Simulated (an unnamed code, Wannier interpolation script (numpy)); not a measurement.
# Turning the moments of 1T ReFI monolayer, part 2 of 2

The moments of 1T ReFI monolayer are set along different axes. Does the Hall vector follow them, and does its size change?

unnamed code; PBE, plane waves, spinors with spin–orbit coupling; Wannier interpolation.

So far, magnetization (μB): step 3 (relaxation, PBE) 1.000; step 4 (SCF on spinors, the unnamed code, PBE spin-orbit norm-conserving) 0.837.

## Step 7: Berry-phase sums

Level of this step: Wannier interpolation of PBE plane-wave DFT on spinors with spin-orbit coupling, norm-conserving fully relativistic potentials; rigid bands, intrinsic parts; majority spin along the axis (Wannier interpolation script (numpy)).

Now the model is summed over the zone. Several meshes show the convergence; the finer ones use the symmetry of the state to skip equivalent points.

A script picks the subspace from the projections, lowers the spread by a short descent, and takes spin and orbital operators from the orthonormalised projections. Pairs of states closer than 0.02 eV are damped in the spin and orbital sums (the key broadening serves the optics alone). Meshes are rounded to multiples of the Wannier mesh, and the results are averaged over the point group, which imposes its zeros and equalities. The tops of the windows are set anew from the energies on the Wannier mesh. The cell holds 15.9 Å along the normal, vacuum included. Logs give S/cm of that cell; tables and results give the sheet's conductance, and components with a current or field along the normal have no meaning. The axis is that of the majority spin, which the programs print as a positive magnetization.

Input file berry.in:

```
seed = w
model = projections
fermi_energy = 0.66497
temperature = 300
threads = 4
electrons = 21
moments = 0.000 -0.000 0.593  0.000 -0.000 0.049  0.000 0.000 0.011
meshes = 52 52 1  108 108 1  164 164 1
reduce_mesh = true
outer_window = -23.15 10.28
frozen_window = -23.15 2.91
subspace_iterations = 15
spread_steps = 150
start = atomic
broadening = 0.2
plane = -0.5 -0.5 -0.0  1 0 0  0 1 0
plane_points = 61
node_window = 0.2
node_mesh = 14
tight_binding_limit = true
bands_file = bands.tsv
path = 0 0 0  0.5 0 0  0.33333333 0.33333333 0  0 0 0
check_window = 1.5
```

On the command line:

```
$ python berry.py berry.in
```

Numbers of over 12 decimals in the logs are rounded to 6 here.

The program printed:

```text
Wannier interpolation of Berry-phase quantities

 bands 56, functions 28, k-points 16 (4 4 1), neighbours 8
 states in the outer window: 44 to 47; frozen: 26 to 26
 subspace: Omega_I = 32.1524 A^2 after 15 iterations; least singular value of the projections 4.73e-01; spread descent 150 steps; share on the trial orbitals 0.9786
 total spread 38.1541 A^2
   n      centre (A)                     spread (A^2)
   1   -0.0001   -0.0002    8.7345     2.6163
   2    0.0001   -0.0009    8.7141     2.7706
   3    0.0000   -0.0443    7.9252     1.6297
   4    0.0004   -0.0532    7.9064     1.7296
   5    0.0008    0.0477    8.0105     1.5441
   6   -0.0008    0.0507    8.0016     1.6002
[...]
sums are averaged over 6 operations of the point group (3 with time reversal)
 Fermi level of the model for 21 electrons at 300 K: 0.6660 eV (+1 meV from the typed one)

 bands on the path within 1.5 eV of the Fermi level: miss against the run's own, r.m.s. 17.7 meV, largest 96 meV (669 levels)
 model ready after 3 s

 anomalous Hall conductivity at the Fermi level (S/cm)
   mesh            T = 0: yz          zx          xy    |  T: yz          zx          xy       seconds   points summed
   52   52    1          0.0         0.0      -243.9  |         0.0         0.0      -233.1       1.1      2704
  108  108    1          0.0         0.0      -240.1  |         0.0         0.0      -233.8       1.0      2176
  164  164    1          0.0         0.0      -239.9  |         0.0         0.0      -233.5       1.9      4816
 mesh 52 52 1: spin Hall z:xy x:yz y:zx    -129.2      -9.8     -15.3; orbital    -134.3     -72.9      38.1; Nernst   0.000   0.000  -0.798
 mesh 108 108 1: spin Hall z:xy x:yz y:zx    -129.5      -9.8     -15.3; orbital    -151.7     -72.8      36.9; Nernst   0.000   0.000  -0.874
 mesh 164 164 1: spin Hall z:xy x:yz y:zx    -129.6      -9.8     -15.3; orbital    -153.0     -72.8      37.0; Nernst   0.000   0.000  -0.885
 without the off-diagonal position elements, mesh 108 108 1, at T:         0.0         0.0      -229.1
 largest part removed by the averaging on the shifted mesh 52 52 1 (noise of model and mesh): ahc 0, shc 5, ohc 25

 at the Fermi level, T = 300 K: states below 21.000, density of states 2.604 /eV a cell
 anomalous Nernst conductivity yz zx xy (A/(m K)):     0.000     0.000    -0.885
 plasma energies xx yy zz (eV):    1.290    1.290    0.000
 spin moment of the model (muB):    0.000    0.000    0.841
 orbital moment about the atoms (muB):   0.0000   0.0000   0.2179
 spin Hall conductivity ((hbar/e) S/cm); rows current, columns field
   x        -8.3        0.0        0.0
             0.0        8.3       -9.8
             0.0       15.3        0.0
   y         0.0        8.3        9.8
             8.3        0.0        0.0
           -15.3        0.0        0.0
   z         0.0     -129.6        0.0
           129.6        0.0        0.0
             0.0        0.0        0.0
 orbital (atom-centred) Hall conductivity ((hbar/e) S/cm); rows current, columns field
   x        46.9        0.0        0.0
             0.0      -46.9      -72.8
             0.0      -37.0        0.0
   y         0.0      -46.9       72.8
           -46.9        0.0        0.0
            37.0        0.0        0.0
   z         0.0     -153.0        0.0
           153.0        0.0        0.0
             0.0        0.0        0.0
 Berry curvature dipole D_ab:   0.0000  -0.0026   0.0000   0.0026   0.0000   0.0000   0.0000   0.0000   0.0000

[...]
curvature map on 61 x 61 points: largest |Omega| x y z (A^2)        1.6        1.5       65.3

 touching points of neighbouring bands within 0.2 eV: 0 found (0 s; the search isn't exhaustive)
    k (fractional)              lower band  E-EF (eV)  Chern number

 done after 9 s
```

The job ended after 9.9 s (4 threads of Intel Xeon Platinum 8488C (Sapphire Rapids), shared host; peak memory 0.13 GiB; 24 s of CPU time).

The model follows the run's bands within 1.5 eV of the Fermi energy to 18 meV r.m.s. and 96 meV at worst, inside the 50 and 400 meV that were set as limits.

On the meshes from coarse to fine the Hall conductance at 300 K reads -0.959, -0.962 and -0.961 e²/h. The last step changes it by under 1 %, so at the Fermi energy the sum has settled for this model.

On the meshes from coarse to fine the spin Hall component z:xy at 300 K reads -0.532, -0.533 and -0.533 (hbar/e) e²/h. The last step changes it by under 1 %, so at the Fermi energy the sum has settled for this model.

T = 300 K, mesh [164, 164, 1]. Anomalous Hall conductivity, xy against shift of the Fermi energy, zero at the neutral filling:

```csv
shift of the Fermi energy (eV),"anomalous Hall conductivity, xy (e²/h)"
-1.4,0.268
-1.2,-1.04
-1.0,-0.251
-0.8,-0.98
-0.6,-0.984
-0.4,-0.575
-0.2,-0.584
0.0,-0.961
0.2,0.051
0.4,0.089
0.6,0.00200
0.8,-0.004
1.0,0.088
1.2,-0.177
1.4,0.474
```

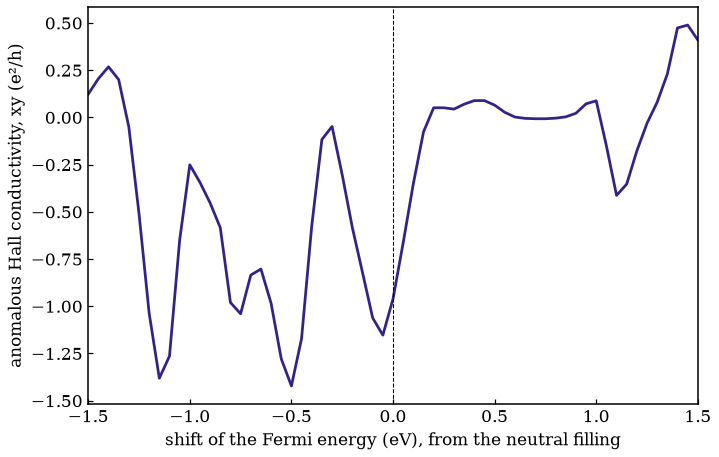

Anomalous Hall conductivity, xy against shift of the Fermi energy.

T = 300 K, mesh [164, 164, 1]. Table of spin Hall conductivity, z:xy by shift of the Fermi energy, zero at the neutral filling:

```csv
shift of the Fermi energy (eV),"spin Hall conductivity, z:xy ((hbar/e) e²/h)"
-1.4,-0.0870
-1.2,0.444
-1.0,-0.149
-0.8,-0.811
-0.6,-0.201
-0.4,-0.205
-0.2,-0.533
0.0,-0.533
0.2,0.079
0.4,-0.007
0.6,-0.0480
0.8,-0.051
1.0,-0.084
1.2,0.310
1.4,0.725
```

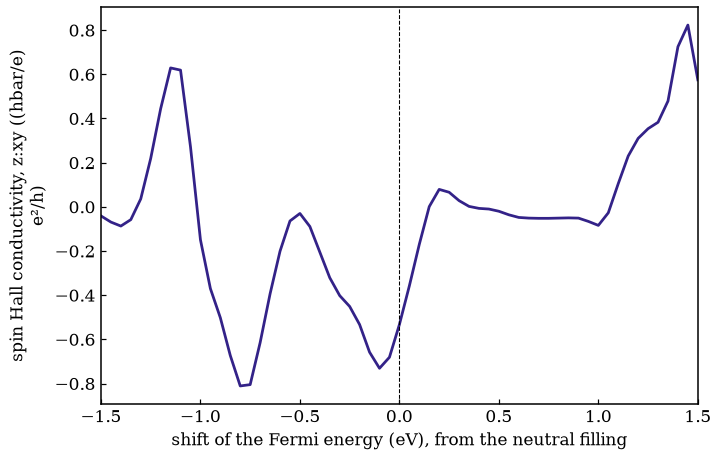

Spin Hall conductivity, z:xy, plotted against shift of the Fermi energy.

## Step 8: SCF on spinors, the unnamed code

The moments are set along another axis, and the chain is run anew.

Starting order: parallel moments, majority spin along (1.00, 0.00, 0.00).

Input file input.yaml:

```yaml
crystal:
  lattice:
    - [3.7071820553, 0.0, 0.0]
    - [-1.8535910277, 3.2105138364, 0.0]
    - [0.0, 0.0, 15.94]
  atoms:
    - { symbol: Re, position: [0.0, 0.0, 0.5063481725], spin: 2.0, spin_axis: [1.0, 0.0, 0.0] }
    - { symbol: F, position: [0.3333333333, 0.6666666667, 0.5772627362] }
    - { symbol: I, position: [0.6666666667, 0.3333333333, 0.4163890913] }
kpoints:
  mp_grid: { grid: [7, 7, 1] }
  band_path:
    path:
      - [0.0, 0.0, 0.0]
      - [0.5, 0.0, 0.0]
      - [0.3333333333, 0.3333333333, 0.0]
      - [0.0, 0.0, 0.0]
    npoints: 15
scf:
  occupations: { method: fermi_dirac, width: 0.05 }
  n_extra_bands: 9
  max_iter: 120
  lower_state_search: "off"
hamiltonian:
  xc: pbe
  pseudopotentials: { kind: nc_fr }
magnetization:
  noncollinear: true
  spin_orbit: true
basis:
  ecutwfc: 910.0
output:
  write_bands: true
  eigenvalues: true
checkpoint:
  write: ck
```

On the command line:

```
$ dft run input.yaml --threads 4 --pin off --max-ram 10240MiB --backend cpu --events-out ev --progress --plain --runs-dir out
```

The program printed:

```text
[...]
Crystal: 3 atoms, lattice volume = 189.717 Å³
Basis set: ecut = 910 eV, 11713 PW (Γ)
Bands: 38, of which v1, the nominal top of the filled ones, is band 29 counted from 1 (28 counted from 0)
Symmetry: 2 space group operations
[...]
k-points: 28 of 49
Projection manifold: j_resolved (fully-relativistic pseudo-atomic orbitals)
[...]
k-point 0: bands = [... 25 lower, -0.7545, -0.3811, -0.3094, 0.0252, 0.3677, 2.1182, 2.2535, 2.6750, ... 5 higher]
  k-point 1: bands = [... 25 lower, -0.5154, -0.3251, -0.1000, 0.1748, 0.4203, 1.8304, 2.3212, 2.5634, ... 5 higher]
  k-point 2: bands = [... 25 lower, -0.5132, -0.1196, 0.2777, 0.4008, 0.5714, 1.4399, 1.9950, 2.4848, ... 5 higher]
  k-point 27: bands = [... 25 lower, -0.2067, -0.0557, 0.1339, 0.4584, 0.9891, 1.6480, 2.0841, 2.2185, ... 5 higher]
[key lines of the parts left out:]
SCF converged after 18 iterations
Magnetization: |M| = 0.8368 μB,  M = (+0.8368, +0.0000, -0.0000) μB
Free energy (F): -3386.151654 eV
Fermi energy:    0.679728 eV
```

The job ended after 1.7 min (4 threads; peak memory 2.4 GiB).

Read from the output:

```yaml
fermi_energy: 0.6797 eV
magnetization: 0.8368 μB
```

The run ends ferromagnetic, in the typed pattern.

## Step 9: The Wannier set

The Wannier step is made anew for this run.

Trial orbitals: Re 6s, Re 5d, F 2s, F 2p, I 5s and I 5p (28 spinor functions). The windows are counted from the Fermi energy of the run before: outer to 10.0 eV above it, frozen to 1.8 eV.

input.yaml, the sections that differ from step 8:

```yaml
kpoints:
  mp_grid: { grid: [7, 7, 1] }
checkpoint:
  read: ck
  post_process_only: true
output:
  wannier:
    kmesh: [4, 4, 1]
    projections:
      - { species: Re, l: s, shell: 6 }
      - { species: Re, l: d, shell: 5 }
      - { species: F, l: s, shell: 2 }
      - { species: F, l: p, shell: 2 }
      - { species: I, l: s, shell: 5 }
      - { species: I, l: p, shell: 5 }
    seedname: w
    disentanglement: { window: [-23.16, 10.68], frozen_window: [-23.16, 2.49] }
# crystal, scf, hamiltonian, magnetization, basis: as in step 8
```

The program printed:

```text
[...]
Crystal: 3 atoms, lattice volume = 189.717 Å³
Basis set: ecut = 910 eV, 11713 PW (Γ)
Bands: 38, of which v1, the nominal top of the filled ones, is band 29 counted from 1 (28 counted from 0)
Symmetry: 2 space group operations
[...]
k-points: 28 of 49
Projection manifold: j_resolved (fully-relativistic pseudo-atomic orbitals)
[...]
--- Band table (eV; the first three rows and the last of 28) ---
  k-point 0: bands = [... 25 lower, -0.7545, -0.3811, -0.3094, 0.0252, 0.3677, 2.1182, 2.2535, 2.6750, ... 5 higher]
  k-point 1: bands = [... 25 lower, -0.5154, -0.3251, -0.1000, 0.1748, 0.4203, 1.8304, 2.3212, 2.5634, ... 5 higher]
  k-point 2: bands = [... 25 lower, -0.5132, -0.1196, 0.2777, 0.4008, 0.5714, 1.4399, 1.9950, 2.4848, ... 5 higher]
  k-point 27: bands = [... 25 lower, -0.2067, -0.0557, 0.1339, 0.4584, 0.9891, 1.6480, 2.0841, 2.2185, ... 5 higher]
[key lines of the parts left out:]
Magnetization: |M| = 0.8368 μB,  M = (+0.8368, +0.0000, -0.0000) μB
Free energy (F): -3386.151654 eV
Fermi energy:    0.679728 eV
```

The job ended after 73 s (4 threads; peak memory 1.8 GiB).

The run warns that some states missed the solver's threshold; the test on the path below shows whether that reached the model.

The run wrote the overlaps, projections and energies for the next step.

## Step 10: Berry-phase sums

The script again builds its own model from the overlaps and sums it.

Input file berry.in:

```
seed = w
model = projections
fermi_energy = 0.67973
temperature = 300
threads = 4
electrons = 21
moments = 0.594 0.000 -0.000  0.048 0.000 -0.000  0.011 0.000 -0.000
meshes = 52 52 1  108 108 1  164 164 1
reduce_mesh = true
outer_window = -23.16 10.29
frozen_window = -23.16 2.87
subspace_iterations = 15
spread_steps = 150
start = atomic
broadening = 0.1
plane = -0.5 -0.5 -0.0  1 0 0  0 1 0
plane_points = 61
node_window = 0.2
node_mesh = 14
tight_binding_limit = true
bands_file = bands.tsv
path = 0 0 0  0.5 0 0  0.33333333 0.33333333 0  0 0 0
check_window = 1.5
```

On the command line:

```
$ python berry.py berry.in
```

The program printed:

```text
Wannier interpolation of Berry-phase quantities

 bands 56, functions 28, k-points 16 (4 4 1), neighbours 8
 states in the outer window: 44 to 47; frozen: 25 to 26
 subspace: Omega_I = 32.1318 A^2 after 15 iterations; least singular value of the projections 4.73e-01; spread descent 150 steps; share on the trial orbitals 0.9787
 total spread 38.0625 A^2
   n      centre (A)                     spread (A^2)
   1    0.0020   -0.0007    8.7232     2.6969
   2   -0.0020   -0.0007    8.7232     2.6969
   3   -0.0007   -0.0440    7.9107     1.6804
   4    0.0007   -0.0440    7.9107     1.6804
   5    0.0087    0.0485    8.0084     1.5740
   6   -0.0087    0.0485    8.0084     1.5740
[...]
sums are averaged over 2 operations of the point group (0 with time reversal)
 Fermi level of the model for 21 electrons at 300 K: 0.6833 eV (+4 meV from the typed one)

 bands on the path within 1.5 eV of the Fermi level: miss against the run's own, r.m.s. 22.3 meV, largest 185 meV (673 levels)
 model ready after 4 s

 anomalous Hall conductivity at the Fermi level (S/cm)
   mesh            T = 0: yz          zx          xy    |  T: yz          zx          xy       seconds   points summed
   52   52    1         -9.7         0.0         0.0  |        -9.6         0.0         0.0       2.5      2704
  108  108    1         -9.8         0.0         0.0  |        -9.6         0.0         0.0       2.6      6048
  164  164    1         -9.9         0.0         0.0  |        -9.6         0.0         0.0       5.4     13776
 mesh 52 52 1: spin Hall z:xy x:yz y:zx     -73.3     -10.1     -12.3; orbital    -273.5     -70.7      57.2; Nernst  -0.014   0.000   0.000
 mesh 108 108 1: spin Hall z:xy x:yz y:zx     -73.3     -10.1     -12.3; orbital    -273.5     -70.7      57.2; Nernst  -0.014   0.000   0.000
 mesh 164 164 1: spin Hall z:xy x:yz y:zx     -73.3     -10.1     -12.3; orbital    -273.5     -70.7      57.2; Nernst  -0.014   0.000   0.000
 without the off-diagonal position elements, mesh 108 108 1, at T:        -1.6         0.0         0.0
 largest part removed by the averaging on the shifted mesh 52 52 1 (noise of model and mesh): ahc 0, shc 0, ohc 0

 at the Fermi level, T = 300 K: states below 21.000, density of states 2.032 /eV a cell
 anomalous Nernst conductivity yz zx xy (A/(m K)):    -0.014     0.000     0.000
 plasma energies xx yy zz (eV):    1.270    1.307    0.000
 spin moment of the model (muB):    0.844    0.000    0.000
 orbital moment about the atoms (muB):   0.1824   0.0000   0.0000
 spin Hall conductivity ((hbar/e) S/cm); rows current, columns field
   x       -17.5        0.0        0.0
             0.0      -40.0      -10.1
             0.0       12.1        0.0
   y         0.0      -10.6        9.3
            15.5        0.0        0.0
           -12.3        0.0        0.0
   z         0.0      -73.3        0.1
            88.8        0.0        0.0
            -2.0        0.0        0.0
 orbital (atom-centred) Hall conductivity ((hbar/e) S/cm); rows current, columns field
   x       125.3        0.0        0.0
             0.0     -138.5      -70.7
             0.0      -30.3       -0.1
   y         0.0     -182.1       72.1
          -106.5        0.0        0.0
            57.2        0.0        0.0
   z         0.0     -273.5        1.8
           346.7        0.0        0.0
           -37.3        0.0        0.0
 Berry curvature dipole D_ab:   0.0000  -0.0023   0.0116   0.0019   0.0000   0.0000   0.0000   0.0000   0.0000

[...]
curvature map on 61 x 61 points: largest |Omega| x y z (A^2)        1.5        1.5       67.8

 touching points of neighbouring bands within 0.2 eV: 0 found (0 s; the search isn't exhaustive)
    k (fractional)              lower band  E-EF (eV)  Chern number

 done after 18 s
```

Wall time 19 s (4 threads); peak memory 0.13 GiB; 56 s of CPU time.

The model follows the run's bands within 1.5 eV of the Fermi energy to 22 meV r.m.s. and 185 meV at worst, inside the 50 and 400 meV that were set as limits.

The magnetic point group allows no Hall current in the plane, so the Hall and Nernst sums vanish at every filling.

## Step 11: The runs together

```csv
run,"Hall conductance, xy (e²/h)","miss along the path near the Fermi energy, r.m.s. (eV)",core-minutes
"spin along (0.00, 0.00, 1.00)",-0.961,0.0177,7.7
"spin along (1.00, 0.00, 0.00)",0,0.0223,13
```

## Step 12: What came out

- Hall conductance, xy, spin along (0.00, 0.00, 1.00): -0.961 e²/h, in doubt
- Hall conductance, xy, spin along (1.00, 0.00, 0.00): 0 e²/h

What this shows: The sheet's Hall conductance is -0.961 e²/h with the spin along the normal and 0 e²/h with it in the plane, where the symmetry of this direction forbids it at every filling. In doubt for spin along (0.00, 0.00, 1.00): the Hall value (on a common mesh another Wannier model of this state gives -0.628 against -0.962 for one component). Some of the Wannier steps also ran the program's own minimisation, which adds to their cost and isn't used in the sums. The free energy is lowest for spin along (1.00, 0.00, 0.00), by 12 meV a cell; on these meshes that difference is a rough guide at best. Only the intrinsic part is computed; wherever there are carriers, scattering adds side-jump and skew parts of either sign. The typed magnetic state was kept; it was not shown to be the lowest, and a real sample may order otherwise. Without a Hubbard U, semilocal functionals describe the d shells of such compounds poorly.

[Logs and program files are shortened in this print: banners, set-up blocks, solver, clock and traceback lines can be left out without a mark of their own.]

[Logs are printed without paths, hosts, clocks, repeated set-up lines and the standing remarks that a program may print on its own settings, such as how far it seeks lower states.]

[Hosts, paths, dates, database ids (printed as entryN), source tags and the programs' standing remarks are cut or masked in the printed files.]

[Where a cell is said to come from a database of computed structures, the database is the Materials Project.]

[Lattice constants of own cells that a recipe calls measured were typed without a cited source.]
